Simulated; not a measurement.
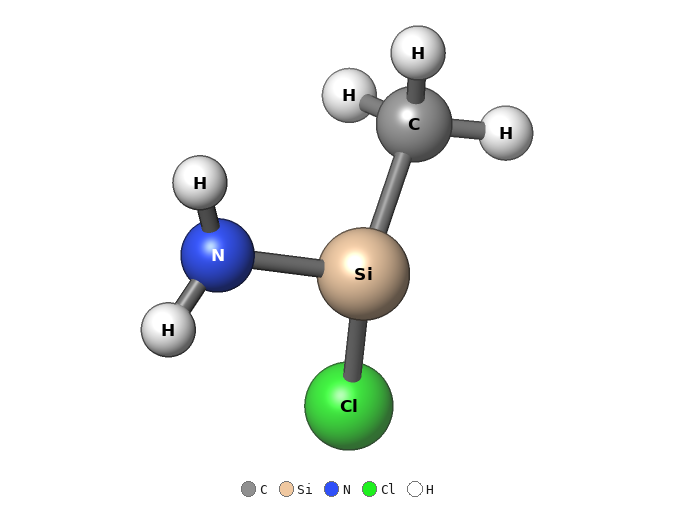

The picture shows the input geometry.

The calculation was set up as follows.

```yaml
crystal:
  periodic: [false, false, false]
  atoms:
    - {symbol: C, position_ang: [-0.735581, 0.742208, -0.857589]}
    - {symbol: Si, position_ang: [0.799637, -0.149837, -0.272086]}
    - {symbol: N, position_ang: [0.616045, -0.508133, 1.398880]}
    - {symbol: Cl, position_ang: [0.967735, -1.977469, -1.241867]}
    - {symbol: H, position_ang: [-0.665580, 0.963660, -1.923554]}
    - {symbol: H, position_ang: [-0.856596, 1.685778, -0.319217]}
    - {symbol: H, position_ang: [-1.615361, 0.117224, -0.681002]}
    - {symbol: H, position_ang: [0.319616, 0.221283, 2.029524]}
    - {symbol: H, position_ang: [1.258483, -1.140815, 1.849912]}
basis:
  gaussian: {orbitals: def2-SVP}
magnetization: {spin_polarized: true, initial_magnetization: 1}
hamiltonian: {xc: {name: BLYP}, dispersion: d3bjatm}
md: {timestep: 2 fs, n_steps: 30, ensemble: nvt_nose_hoover, temperature: 300, initial_velocities: maxwell_boltzmann, seed: 166}
```

It was started with:

```sh
dft run in.yaml --threads 4 --pin off --events-out ev --progress --plain --max-ram 10444MiB
```

Result (its end):

```
mean field -22999.77396219 eV, -845.2261033039 hartree, gradient 2.2e-5 eV, S^2 0.751486; 1 other end points of the search recorded, 0 dependent functions left out
the calculation of the forces begins
reference -22999.77428072 eV, -845.2261150096 hartree; 25, 24 occupied and 64, 65 virtual orbitals, 1011 factors
md step    30: t =    60.00 fs  T =   207.3 K  F+E_penalty+E_count = -23000.22721268 eV  E_kin = 0.187526 eV  conserved = -23000.05644693 eV  (32 SCF iters, 3 dispersion substeps)
Total energy: -23000.22753121 eV, -845.2427716578 hartree
Atom 0 at    -0.798205     0.798068    -0.879294 Å, force    -1.101512    -0.405090     0.476606 eV/Å
Atom 1 at     0.806109    -0.084461    -0.316824 Å, force    -0.108317    -0.546867     0.465003 eV/Å
Atom 2 at     0.638391    -0.577296     1.373757 Å, force    -0.039250    -0.097831     0.826782 eV/Å
Atom 3 at     0.985579    -2.012288    -1.192205 Å, force    -0.015996     0.000352    -0.275532 eV/Å
Atom 4 at    -0.720780     1.273957    -1.877107 Å, force    -0.032215    -0.182828    -0.030101 eV/Å
Atom 5 at    -0.894765     1.624651    -0.134604 Å, force    -0.144321    -0.040130    -0.127033 eV/Å
Atom 6 at    -1.764328     0.143487    -0.791391 Å, force     1.423660     0.771042    -0.204445 eV/Å
Atom 7 at     0.685089     0.078352     2.187475 Å, force    -0.021558    -0.505187    -0.730609 eV/Å
Atom 8 at     0.763159    -1.574821     1.678988 Å, force     0.039510     1.006539    -0.400671 eV/Å
Dipole moment:    -0.130860     0.283029     0.405781 e Å
```

The calculation finished and met its thresholds.

Cost: the run behind this (9 atoms in its input) took 39 s on 4 threads of Arm Neoverse V1. The host was shared, so the time is rough. The program was a development build.
